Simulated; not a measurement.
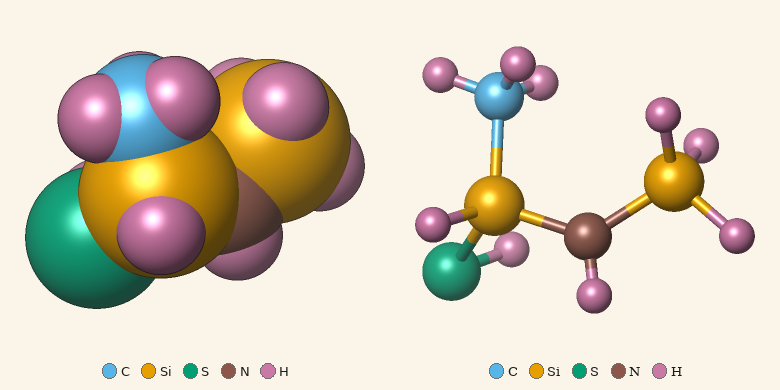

Source: calculation with the program.

The same structure drawn twice, from different directions.

Description:

The molecule is CH₉NSSi₂. As SMILES it reads `C[Si@@H](S)N[SiH3]`. It has no ring. Among its groups: Si–H bond, Si–N bond. The point group is C1. Coordination: 1 C tetrahedral; 2 Si tetrahedral; 1 S bent; 1 N trigonal planar.

Time and hardware: the PBE0-D4/def2-TZVP relaxation behind this needed 82 s of wall time on one NVIDIA H100 GPU, with 2 threads of AMD EPYC 7R13. Shared host and GPU; development build.
